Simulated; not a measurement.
# Molecular dynamics of BH₃O (part 1 of 4)

BH₃O, computed with RKS PBE/def2-TZVP.

It belongs to a series of runs on one base structure; here: dynamics from the start. Figures and captions count atoms from 1; the log counts them from 0 in places.

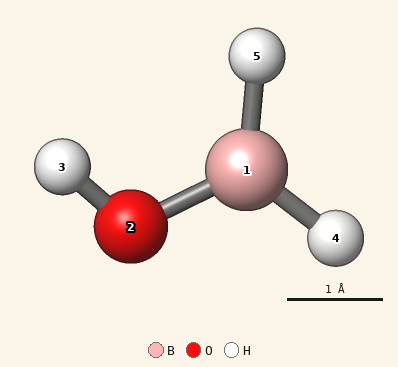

The starting structure (ball-and-stick view, seen on its broad side; atoms are numbered from 1 in the order of the input). Bond lengths as drawn: B–H 1.20 to 1.21 Å, B–O 1.36 Å and H–O 0.97 Å.

Input file:
```yaml
crystal:
  periodic: [false, false, false]
  atoms:
    - { symbol: B, position_ang: [-0.016772, -0.022825, 0.002599] }
    - { symbol: O, position_ang: [0.004051, -0.115196, 1.358565] }
    - { symbol: H, position_ang: [-0.884876, -0.177508, 1.748116] }
    - { symbol: H, position_ang: [1.051798, 0.057409, -0.542752] }
    - { symbol: H, position_ang: [-1.063701, -0.02328, -0.599428] }
basis:
  gaussian: { orbitals: def2-TZVP }
hamiltonian:
  xc: pbe
md:
  timestep: 0.5
  n_steps: 150
  ensemble: nve
  temperature: 1000.0
  initial_velocities: maxwell_boltzmann
  seed: 206546
```

Launched with:
```bash
dft run input.yaml --threads 1 --pin off --max-ram 2048MiB --backend cpu --events-out ev --progress --plain --runs-dir out
```

The program's output:
```
Engine: dft, aarch64-unknown-linux-gnu
Functional definition: PBE
  parameter kappa = 0.804
  parameter beta = 0.06672455060314922
  exchange = pbe_x(kappa = kappa, mu = beta*pi^2/3)
  correlation = pbe_c(beta = beta)
452 factors; their error is unknown
mean field evaluation 1: about -2765.4871 eV, gradient 5.4e1 eV
mean field evaluation 2: about -2744.9234 eV, gradient 1.1e2 eV
mean field evaluation 4: about -2770.5392 eV, gradient 5.0e0 eV
mean field evaluation 8: about -2770.5968 eV, gradient 2.2e-2 eV
mean field -2770.59681131 eV, -101.8175548375 hartree, gradient 1.1e-5 eV, S^2 0.000000; 0 other end points of the search recorded, 0 dependent functions left out
the calculation of the forces begins
reference -2770.59684498 eV, -101.8175560749 hartree; 8, 8 occupied and 72, 72 virtual orbitals, 452 factors
md step     0: t =     0.00 fs  T =  1000.0 K  F+E_penalty+E_count = -2770.59681131 eV  E_kin = 0.387780 eV  conserved = -2770.20903131 eV  (24 SCF iters)
these checks for a lower state are left out or cut short: starts, cluster_reference, orbital_swaps, neighbouring_geometries, increment
452 factors; their error is unknown
mean field evaluation 16: about -2770.5943 eV, gradient 1.2e0 eV
mean field -2770.58983218 eV, -101.8172983593 hartree, gradient 2.3e-5 eV, S^2 0.000000; 0 other end points of the search recorded, 0 dependent functions left out
the calculation of the forces begins
reference -2770.58986582 eV, -101.8172995956 hartree; 8, 8 occupied and 72, 72 virtual orbitals, 452 factors
md step     1: t =     0.50 fs  T =   982.3 K  F+E_penalty+E_count = -2770.58983218 eV  E_kin = 0.380913 eV  conserved = -2770.20891945 eV  (27 SCF iters)
[... from here on the SCF iterations and repeated set-up lines of each step are left out, up to the last step ...]
md step     2: t =     1.00 fs  T =   933.4 K  F+E_penalty+E_count = -2770.57059285 eV  E_kin = 0.361935 eV  conserved = -2770.20865786 eV  (27 SCF iters)
md step     3: t =     1.50 fs  T =   863.5 K  F+E_penalty+E_count = -2770.54319716 eV  E_kin = 0.334844 eV  conserved = -2770.20835326 eV  (28 SCF iters)
md step     4: t =     2.00 fs  T =   785.0 K  F+E_penalty+E_count = -2770.51249029 eV  E_kin = 0.304394 eV  conserved = -2770.20809657 eV  (28 SCF iters)
md step     5: t =     2.50 fs  T =   708.2 K  F+E_penalty+E_count = -2770.48259088 eV  E_kin = 0.274644 eV  conserved = -2770.20794694 eV  (28 SCF iters)
md step     6: t =     3.00 fs  T =   639.5 K  F+E_penalty+E_count = -2770.45591888 eV  E_kin = 0.247990 eV  conserved = -2770.20792909 eV  (28 SCF iters)
md step     7: t =     3.50 fs  T =   579.6 K  F+E_penalty+E_count = -2770.43279676 eV  E_kin = 0.224766 eV  conserved = -2770.20803105 eV  (28 SCF iters)
md step     8: t =     4.00 fs  T =   524.7 K  F+E_penalty+E_count = -2770.41166749 eV  E_kin = 0.203468 eV  conserved = -2770.20819991 eV  (28 SCF iters)
md step     9: t =     4.50 fs  T =   468.4 K  F+E_penalty+E_count = -2770.38997541 eV  E_kin = 0.181632 eV  conserved = -2770.20834382 eV  (28 SCF iters)
md step    10: t =     5.00 fs  T =   405.6 K  F+E_penalty+E_count = -2770.36562862 eV  E_kin = 0.157270 eV  conserved = -2770.20835824 eV  (28 SCF iters)
md step    11: t =     5.50 fs  T =   336.3 K  F+E_penalty+E_count = -2770.33858591 eV  E_kin = 0.130399 eV  conserved = -2770.20818663 eV  (28 SCF iters)
md step    12: t =     6.00 fs  T =   267.5 K  F+E_penalty+E_count = -2770.31163317 eV  E_kin = 0.103745 eV  conserved = -2770.20788833 eV  (28 SCF iters)
md step    13: t =     6.50 fs  T =   210.8 K  F+E_penalty+E_count = -2770.28939114 eV  E_kin = 0.081751 eV  conserved = -2770.20763996 eV  (28 SCF iters)
md step    14: t =     7.00 fs  T =   175.4 K  F+E_penalty+E_count = -2770.27563738 eV  E_kin = 0.068018 eV  conserved = -2770.20761917 eV  (29 SCF iters)
md step    15: t =     7.50 fs  T =   162.1 K  F+E_penalty+E_count = -2770.27069059 eV  E_kin = 0.062841 eV  conserved = -2770.20784989 eV  (29 SCF iters)
md step    16: t =     8.00 fs  T =   162.2 K  F+E_penalty+E_count = -2770.27107185 eV  E_kin = 0.062900 eV  conserved = -2770.20817180 eV  (28 SCF iters)
md step    17: t =     8.50 fs  T =   163.7 K  F+E_penalty+E_count = -2770.27186970 eV  E_kin = 0.063498 eV  conserved = -2770.20837216 eV  (43 SCF iters)
md step    18: t =     9.00 fs  T =   158.8 K  F+E_penalty+E_count = -2770.26992984 eV  E_kin = 0.061591 eV  conserved = -2770.20833886 eV  (28 SCF iters)
md step    19: t =     9.50 fs  T =   148.3 K  F+E_penalty+E_count = -2770.26562178 eV  E_kin = 0.057517 eV  conserved = -2770.20810439 eV  (28 SCF iters)
md step    20: t =    10.00 fs  T =   140.9 K  F+E_penalty+E_count = -2770.26243883 eV  E_kin = 0.054648 eV  conserved = -2770.20779084 eV  (28 SCF iters)
md step    21: t =    10.50 fs  T =   148.6 K  F+E_penalty+E_count = -2770.26517162 eV  E_kin = 0.057638 eV  conserved = -2770.20753317 eV  (28 SCF iters)
md step    22: t =    11.00 fs  T =   181.5 K  F+E_penalty+E_count = -2770.27780603 eV  E_kin = 0.070376 eV  conserved = -2770.20742961 eV  (28 SCF iters)
md step    23: t =    11.50 fs  T =   243.5 K  F+E_penalty+E_count = -2770.30195056 eV  E_kin = 0.094428 eV  conserved = -2770.20752280 eV  (29 SCF iters)
md step    24: t =    12.00 fs  T =   331.0 K  F+E_penalty+E_count = -2770.33613488 eV  E_kin = 0.128336 eV  conserved = -2770.20779896 eV  (28 SCF iters)
md step    25: t =    12.50 fs  T =   432.8 K  F+E_penalty+E_count = -2770.37602474 eV  E_kin = 0.167831 eV  conserved = -2770.20819336 eV  (28 SCF iters)
md step    26: t =    13.00 fs  T =   533.5 K  F+E_penalty+E_count = -2770.41546793 eV  E_kin = 0.206868 eV  conserved = -2770.20859961 eV  (28 SCF iters)
md step    27: t =    13.50 fs  T =   617.1 K  F+E_penalty+E_count = -2770.44820351 eV  E_kin = 0.239316 eV  conserved = -2770.20888797 eV  (28 SCF iters)
md step    28: t =    14.00 fs  T =   672.9 K  F+E_penalty+E_count = -2770.46990093 eV  E_kin = 0.260956 eV  conserved = -2770.20894533 eV  (28 SCF iters)
md step    29: t =    14.50 fs  T =   699.2 K  F+E_penalty+E_count = -2770.47986752 eV  E_kin = 0.271129 eV  conserved = -2770.20873898 eV  (28 SCF iters)
md step    30: t =    15.00 fs  T =   704.2 K  F+E_penalty+E_count = -2770.48145212 eV  E_kin = 0.273082 eV  conserved = -2770.20837027 eV  (28 SCF iters)
md step    31: t =    15.50 fs  T =   702.4 K  F+E_penalty+E_count = -2770.48041589 eV  E_kin = 0.272368 eV  conserved = -2770.20804771 eV  (28 SCF iters)
md step    32: t =    16.00 fs  T =   706.1 K  F+E_penalty+E_count = -2770.48176420 eV  E_kin = 0.273810 eV  conserved = -2770.20795444 eV  (28 SCF iters)
md step    33: t =    16.50 fs  T =   719.2 K  F+E_penalty+E_count = -2770.48701620 eV  E_kin = 0.278907 eV  conserved = -2770.20810919 eV  (28 SCF iters)
md step    34: t =    17.00 fs  T =   736.4 K  F+E_penalty+E_count = -2770.49390721 eV  E_kin = 0.285544 eV  conserved = -2770.20836360 eV  (28 SCF iters)
md step    35: t =    17.50 fs  T =   747.9 K  F+E_penalty+E_count = -2770.49856527 eV  E_kin = 0.290029 eV  conserved = -2770.20853594 eV  (28 SCF iters)
md step    36: t =    18.00 fs  T =   747.1 K  F+E_penalty+E_count = -2770.49824957 eV  E_kin = 0.289711 eV  conserved = -2770.20853889 eV  (28 SCF iters)
md step    37: t =    18.50 fs  T =   733.3 K  F+E_penalty+E_count = -2770.49275550 eV  E_kin = 0.284354 eV  conserved = -2770.20840181 eV  (28 SCF iters)
md step    38: t =    19.00 fs  T =   711.4 K  F+E_penalty+E_count = -2770.48406392 eV  E_kin = 0.275849 eV  conserved = -2770.20821511 eV  (28 SCF iters)
md step    39: t =    19.50 fs  T =   688.3 K  F+E_penalty+E_count = -2770.47499592 eV  E_kin = 0.266928 eV  conserved = -2770.20806825 eV  (28 SCF iters)
md step    40: t =    20.00 fs  T =   669.9 K  F+E_penalty+E_count = -2770.46781037 eV  E_kin = 0.259793 eV  conserved = -2770.20801757 eV  (28 SCF iters)
md step    41: t =    20.50 fs  T =   658.1 K  F+E_penalty+E_count = -2770.46328087 eV  E_kin = 0.255201 eV  conserved = -2770.20808037 eV  (28 SCF iters)
md step    42: t =    21.00 fs  T =   650.2 K  F+E_penalty+E_count = -2770.46039018 eV  E_kin = 0.252151 eV  conserved = -2770.20823948 eV  (28 SCF iters)
md step    43: t =    21.50 fs  T =   639.9 K  F+E_penalty+E_count = -2770.45659534 eV  E_kin = 0.248147 eV  conserved = -2770.20844788 eV  (28 SCF iters)
md step    44: t =    22.00 fs  T =   618.8 K  F+E_penalty+E_count = -2770.44859170 eV  E_kin = 0.239959 eV  conserved = -2770.20863228 eV  (28 SCF iters)
md step    45: t =    22.50 fs  T =   579.7 K  F+E_penalty+E_count = -2770.43349878 eV  E_kin = 0.224796 eV  conserved = -2770.20870261 eV  (28 SCF iters)
md step    46: t =    23.00 fs  T =   520.1 K  F+E_penalty+E_count = -2770.41027784 eV  E_kin = 0.201697 eV  conserved = -2770.20858069 eV  (28 SCF iters)
md step    47: t =    23.50 fs  T =   445.2 K  F+E_penalty+E_count = -2770.38090442 eV  E_kin = 0.172653 eV  conserved = -2770.20825172 eV  (28 SCF iters)
md step    48: t =    24.00 fs  T =   368.0 K  F+E_penalty+E_count = -2770.35051093 eV  E_kin = 0.142698 eV  conserved = -2770.20781321 eV  (43 SCF iters)
md step    49: t =    24.50 fs  T =   305.2 K  F+E_penalty+E_count = -2770.32582627 eV  E_kin = 0.118365 eV  conserved = -2770.20746136 eV  (28 SCF iters)
md step    50: t =    25.00 fs  T =   270.3 K  F+E_penalty+E_count = -2770.31220008 eV  E_kin = 0.104819 eV  conserved = -2770.20738082 eV  (28 SCF iters)
md step    51: t =    25.50 fs  T =   266.3 K  F+E_penalty+E_count = -2770.31086371 eV  E_kin = 0.103255 eV  conserved = -2770.20760821 eV  (28 SCF iters)
md step    52: t =    26.00 fs  T =   284.7 K  F+E_penalty+E_count = -2770.31838741 eV  E_kin = 0.110385 eV  conserved = -2770.20800254 eV  (28 SCF iters)
md step    53: t =    26.50 fs  T =   310.5 K  F+E_penalty+E_count = -2770.32875382 eV  E_kin = 0.120399 eV  conserved = -2770.20835488 eV  (28 SCF iters)
md step    54: t =    27.00 fs  T =   330.0 K  F+E_penalty+E_count = -2770.33648627 eV  E_kin = 0.127962 eV  conserved = -2770.20852450 eV  (28 SCF iters)
md step    55: t =    27.50 fs  T =   336.1 K  F+E_penalty+E_count = -2770.33884034 eV  E_kin = 0.130350 eV  conserved = -2770.20848989 eV  (28 SCF iters)
md step    56: t =    28.00 fs  T =   329.9 K  F+E_penalty+E_count = -2770.33622817 eV  E_kin = 0.127913 eV  conserved = -2770.20831487 eV  (28 SCF iters)
md step    57: t =    28.50 fs  T =   317.7 K  F+E_penalty+E_count = -2770.33129948 eV  E_kin = 0.123208 eV  conserved = -2770.20809148 eV  (28 SCF iters)
md step    58: t =    29.00 fs  T =   308.5 K  F+E_penalty+E_count = -2770.32751903 eV  E_kin = 0.119617 eV  conserved = -2770.20790190 eV  (29 SCF iters)
md step    59: t =    29.50 fs  T =   309.6 K  F+E_penalty+E_count = -2770.32785244 eV  E_kin = 0.120049 eV  conserved = -2770.20780372 eV  (29 SCF iters)
md step    60: t =    30.00 fs  T =   324.9 K  F+E_penalty+E_count = -2770.33383322 eV  E_kin = 0.126007 eV  conserved = -2770.20782582 eV  (28 SCF iters)
md step    61: t =    30.50 fs  T =   353.7 K  F+E_penalty+E_count = -2770.34510875 eV  E_kin = 0.137145 eV  conserved = -2770.20796354 eV  (28 SCF iters)
md step    62: t =    31.00 fs  T =   390.4 K  F+E_penalty+E_count = -2770.35955049 eV  E_kin = 0.151380 eV  conserved = -2770.20817064 eV  (28 SCF iters)
md step    63: t =    31.50 fs  T =   427.2 K  F+E_penalty+E_count = -2770.37403179 eV  E_kin = 0.165674 eV  conserved = -2770.20835777 eV  (28 SCF iters)
md step    64: t =    32.00 fs  T =   457.6 K  F+E_penalty+E_count = -2770.38584790 eV  E_kin = 0.177431 eV  conserved = -2770.20841643 eV  (28 SCF iters)
md step    65: t =    32.50 fs  T =   479.8 K  F+E_penalty+E_count = -2770.39434733 eV  E_kin = 0.186064 eV  conserved = -2770.20828342 eV  (28 SCF iters)
md step    66: t =    33.00 fs  T =   499.7 K  F+E_penalty+E_count = -2770.40177922 eV  E_kin = 0.193761 eV  conserved = -2770.20801869 eV  (28 SCF iters)
md step    67: t =    33.50 fs  T =   527.2 K  F+E_penalty+E_count = -2770.41225688 eV  E_kin = 0.204443 eV  conserved = -2770.20781375 eV  (28 SCF iters)
md step    68: t =    34.00 fs  T =   569.8 K  F+E_penalty+E_count = -2770.42883799 eV  E_kin = 0.220972 eV  conserved = -2770.20786602 eV  (28 SCF iters)
md step    69: t =    34.50 fs  T =   625.2 K  F+E_penalty+E_count = -2770.45062309 eV  E_kin = 0.242421 eV  conserved = -2770.20820226 eV  (28 SCF iters)
md step    70: t =    35.00 fs  T =   680.2 K  F+E_penalty+E_count = -2770.47239721 eV  E_kin = 0.263758 eV  conserved = -2770.20863956 eV  (28 SCF iters)
md step    71: t =    35.50 fs  T =   718.0 K  F+E_penalty+E_count = -2770.48735339 eV  E_kin = 0.278421 eV  conserved = -2770.20893288 eV  (28 SCF iters)
md step    72: t =    36.00 fs  T =   726.8 K  F+E_penalty+E_count = -2770.49079115 eV  E_kin = 0.281844 eV  conserved = -2770.20894758 eV  (28 SCF iters)
md step    73: t =    36.50 fs  T =   705.4 K  F+E_penalty+E_count = -2770.48225402 eV  E_kin = 0.273546 eV  conserved = -2770.20870785 eV  (28 SCF iters)
md step    74: t =    37.00 fs  T =   662.6 K  F+E_penalty+E_count = -2770.46527927 eV  E_kin = 0.256943 eV  conserved = -2770.20833608 eV  (28 SCF iters)
md step    75: t =    37.50 fs  T =   612.7 K  F+E_penalty+E_count = -2770.44557186 eV  E_kin = 0.237600 eV  conserved = -2770.20797203 eV  (28 SCF iters)
md step    76: t =    38.00 fs  T =   570.1 K  F+E_penalty+E_count = -2770.42881485 eV  E_kin = 0.221091 eV  conserved = -2770.20772378 eV  (27 SCF iters)
md step    77: t =    38.50 fs  T =   544.8 K  F+E_penalty+E_count = -2770.41892190 eV  E_kin = 0.211272 eV  conserved = -2770.20765009 eV  (28 SCF iters)
md step    78: t =    39.00 fs  T =   539.7 K  F+E_penalty+E_count = -2770.41706149 eV  E_kin = 0.209304 eV  conserved = -2770.20775785 eV  (28 SCF iters)
md step    79: t =    39.50 fs  T =   550.6 K  F+E_penalty+E_count = -2770.42152328 eV  E_kin = 0.213519 eV  conserved = -2770.20800422 eV  (24 SCF iters)
md step    80: t =    40.00 fs  T =   567.6 K  F+E_penalty+E_count = -2770.42839994 eV  E_kin = 0.220099 eV  conserved = -2770.20830114 eV  (27 SCF iters)
md step    81: t =    40.50 fs  T =   578.8 K  F+E_penalty+E_count = -2770.43298825 eV  E_kin = 0.224457 eV  conserved = -2770.20853087 eV  (27 SCF iters)
md step    82: t =    41.00 fs  T =   575.2 K  F+E_penalty+E_count = -2770.43163387 eV  E_kin = 0.223051 eV  conserved = -2770.20858307 eV  (28 SCF iters)
md step    83: t =    41.50 fs  T =   554.4 K  F+E_penalty+E_count = -2770.42341246 eV  E_kin = 0.214997 eV  conserved = -2770.20841592 eV  (28 SCF iters)
md step    84: t =    42.00 fs  T =   522.5 K  F+E_penalty+E_count = -2770.41072464 eV  E_kin = 0.202616 eV  conserved = -2770.20810842 eV  (28 SCF iters)
md step    85: t =    42.50 fs  T =   490.6 K  F+E_penalty+E_count = -2770.39808256 eV  E_kin = 0.190243 eV  conserved = -2770.20784001 eV  (28 SCF iters)
md step    86: t =    43.00 fs  T =   468.5 K  F+E_penalty+E_count = -2770.38945797 eV  E_kin = 0.181685 eV  conserved = -2770.20777271 eV  (28 SCF iters)
md step    87: t =    43.50 fs  T =   459.0 K  F+E_penalty+E_count = -2770.38591647 eV  E_kin = 0.177992 eV  conserved = -2770.20792428 eV  (28 SCF iters)
md step    88: t =    44.00 fs  T =   456.9 K  F+E_penalty+E_count = -2770.38533525 eV  E_kin = 0.177173 eV  conserved = -2770.20816184 eV  (28 SCF iters)
md step    89: t =    44.50 fs  T =   453.8 K  F+E_penalty+E_count = -2770.38430313 eV  E_kin = 0.175983 eV  conserved = -2770.20832030 eV  (28 SCF iters)
md step    90: t =    45.00 fs  T =   444.1 K  F+E_penalty+E_count = -2770.38054087 eV  E_kin = 0.172222 eV  conserved = -2770.20831901 eV  (28 SCF iters)
md step    91: t =    45.50 fs  T =   428.0 K  F+E_penalty+E_count = -2770.37414155 eV  E_kin = 0.165957 eV  conserved = -2770.20818494 eV  (28 SCF iters)
md step    92: t =    46.00 fs  T =   410.6 K  F+E_penalty+E_count = -2770.36721946 eV  E_kin = 0.159216 eV  conserved = -2770.20800340 eV  (28 SCF iters)
md step    93: t =    46.50 fs  T =   399.1 K  F+E_penalty+E_count = -2770.36263290 eV  E_kin = 0.154772 eV  conserved = -2770.20786128 eV  (28 SCF iters)
md step    94: t =    47.00 fs  T =   399.2 K  F+E_penalty+E_count = -2770.36263053 eV  E_kin = 0.154814 eV  conserved = -2770.20781612 eV  (28 SCF iters)
md step    95: t =    47.50 fs  T =   412.7 K  F+E_penalty+E_count = -2770.36792598 eV  E_kin = 0.160037 eV  conserved = -2770.20788911 eV  (28 SCF iters)
md step    96: t =    48.00 fs  T =   436.5 K  F+E_penalty+E_count = -2770.37734954 eV  E_kin = 0.169282 eV  conserved = -2770.20806750 eV  (28 SCF iters)
md step    97: t =    48.50 fs  T =   463.6 K  F+E_penalty+E_count = -2770.38806381 eV  E_kin = 0.179757 eV  conserved = -2770.20830636 eV  (43 SCF iters)
md step    98: t =    49.00 fs  T =   484.3 K  F+E_penalty+E_count = -2770.39631600 eV  E_kin = 0.187787 eV  conserved = -2770.20852941 eV  (28 SCF iters)
md step    99: t =    49.50 fs  T =   490.1 K  F+E_penalty+E_count = -2770.39868673 eV  E_kin = 0.190048 eV  conserved = -2770.20863828 eV  (29 SCF iters)
md step   100: t =    50.00 fs  T =   477.3 K  F+E_penalty+E_count = -2770.39364048 eV  E_kin = 0.185094 eV  conserved = -2770.20854626 eV  (29 SCF iters)
md step   101: t =    50.50 fs  T =   450.2 K  F+E_penalty+E_count = -2770.38281339 eV  E_kin = 0.174573 eV  conserved = -2770.20824019 eV  (29 SCF iters)
md step   102: t =    51.00 fs  T =   421.0 K  F+E_penalty+E_count = -2770.37109718 eV  E_kin = 0.163261 eV  conserved = -2770.20783585 eV  (29 SCF iters)
md step   103: t =    51.50 fs  T =   405.4 K  F+E_penalty+E_count = -2770.36476944 eV  E_kin = 0.157217 eV  conserved = -2770.20755241 eV  (29 SCF iters)
md step   104: t =    52.00 fs  T =   414.1 K  F+E_penalty+E_count = -2770.36816139 eV  E_kin = 0.160587 eV  conserved = -2770.20757397 eV  (28 SCF iters)
md step   105: t =    52.50 fs  T =   446.2 K  F+E_penalty+E_count = -2770.38093756 eV  E_kin = 0.173038 eV  conserved = -2770.20789957 eV  (28 SCF iters)
md step   106: t =    53.00 fs  T =   489.4 K  F+E_penalty+E_count = -2770.39813258 eV  E_kin = 0.189794 eV  conserved = -2770.20833884 eV  (28 SCF iters)
md step   107: t =    53.50 fs  T =   526.9 K  F+E_penalty+E_count = -2770.41299326 eV  E_kin = 0.204333 eV  conserved = -2770.20866062 eV  (28 SCF iters)
md step   108: t =    54.00 fs  T =   546.0 K  F+E_penalty+E_count = -2770.42048491 eV  E_kin = 0.211744 eV  conserved = -2770.20874101 eV  (28 SCF iters)
md step   109: t =    54.50 fs  T =   543.3 K  F+E_penalty+E_count = -2770.41926428 eV  E_kin = 0.210668 eV  conserved = -2770.20859605 eV  (28 SCF iters)
md step   110: t =    55.00 fs  T =   524.0 K  F+E_penalty+E_count = -2770.41153734 eV  E_kin = 0.203213 eV  conserved = -2770.20832399 eV  (28 SCF iters)
md step   111: t =    55.50 fs  T =   499.1 K  F+E_penalty+E_count = -2770.40158782 eV  E_kin = 0.193552 eV  conserved = -2770.20803598 eV  (28 SCF iters)
md step   112: t =    56.00 fs  T =   480.2 K  F+E_penalty+E_count = -2770.39402111 eV  E_kin = 0.186203 eV  conserved = -2770.20781774 eV  (28 SCF iters)
md step   113: t =    56.50 fs  T =   476.1 K  F+E_penalty+E_count = -2770.39235876 eV  E_kin = 0.184639 eV  conserved = -2770.20771971 eV  (28 SCF iters)
md step   114: t =    57.00 fs  T =   491.1 K  F+E_penalty+E_count = -2770.39818311 eV  E_kin = 0.190423 eV  conserved = -2770.20775970 eV  (28 SCF iters)
md step   115: t =    57.50 fs  T =   523.2 K  F+E_penalty+E_count = -2770.41082557 eV  E_kin = 0.202901 eV  conserved = -2770.20792457 eV  (28 SCF iters)
md step   116: t =    58.00 fs  T =   565.8 K  F+E_penalty+E_count = -2770.42758105 eV  E_kin = 0.219413 eV  conserved = -2770.20816763 eV  (28 SCF iters)
md step   117: t =    58.50 fs  T =   608.8 K  F+E_penalty+E_count = -2770.44447456 eV  E_kin = 0.236067 eV  conserved = -2770.20840787 eV  (28 SCF iters)
md step   118: t =    59.00 fs  T =   642.2 K  F+E_penalty+E_count = -2770.45755865 eV  E_kin = 0.249014 eV  conserved = -2770.20854508 eV  (28 SCF iters)
md step   119: t =    59.50 fs  T =   660.1 K  F+E_penalty+E_count = -2770.46446867 eV  E_kin = 0.255965 eV  conserved = -2770.20850390 eV  (28 SCF iters)
md step   120: t =    60.00 fs  T =   663.4 K  F+E_penalty+E_count = -2770.46554775 eV  E_kin = 0.257252 eV  conserved = -2770.20829616 eV  (28 SCF iters)
md step   121: t =    60.50 fs  T =   659.1 K  F+E_penalty+E_count = -2770.46363811 eV  E_kin = 0.255589 eV  conserved = -2770.20804862 eV  (28 SCF iters)
md step   122: t =    61.00 fs  T =   655.7 K  F+E_penalty+E_count = -2770.46220182 eV  E_kin = 0.254267 eV  conserved = -2770.20793518 eV  (28 SCF iters)
md step   123: t =    61.50 fs  T =   657.0 K  F+E_penalty+E_count = -2770.46279797 eV  E_kin = 0.254758 eV  conserved = -2770.20803997 eV  (28 SCF iters)
md step   124: t =    62.00 fs  T =   659.1 K  F+E_penalty+E_count = -2770.46386723 eV  E_kin = 0.255586 eV  conserved = -2770.20828162 eV  (28 SCF iters)
```

Time and hardware: the PBE/def2-TZVP dynamics run behind this (5 atoms in its input) took 2.4 min (wall time) on one thread of Arm Neoverse V1, with a peak memory of 0.097 GiB. The host was shared with other jobs. The program was a development build.
